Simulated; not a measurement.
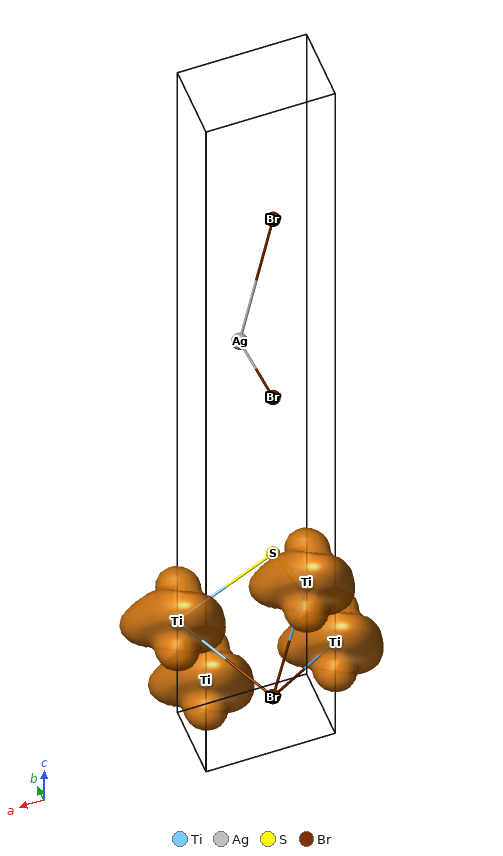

*TiAgSBr3. Isosurfaces of the spin density (up minus down) at +0.05 (orange) and −0.05 e/Å³ (purple), seen at an oblique angle. Sticks mark near contacts.*

Space group P3m1; a structure generated by program, which may or may not match a known phase; spin-polarised.

The calculation used an electronic-structure code, DFT PBE+D3(BJ), scalar-relativistic, plane waves, PAW.

Core electrons are frozen (PAW), and the valence fields are smoothed inside the atomic spheres.

```
Ti Ag S Br
1.0
     3.45116    0.00000    0.00000
    -1.72558    2.98879    0.00000
     0.00000    0.00000   14.06356
Ti Ag S Br
1 1 1 3
Cartesian
  0.0000 0.0000 2.0131
  1.7256 0.9963 8.7473
  0.0000 1.9925 3.3700
  0.0000 1.9925 0.2183
  0.0000 1.9925 6.7952
  0.0000 1.9925 10.7125
```

Question: Describe the spin distribution.

Answer: The largest spin moments sit on Ti: +0.5 μB in one cell of 6 atoms: parallel main moments, as the calculation's own cell holds one site of this kind. The cell of the calculation (6 atoms) carries 0.9 μB of net spin moment. Only one sign reaches the isovalue.

The run behind this (6 atoms in its input, 3 SCF iterations) took 8.7 min (wall time) on one thread of Intel Xeon at 2.5 GHz (Skylake/Cascade Lake), with a peak memory of 0.98 GiB. The host was shared, and the program was a development build.
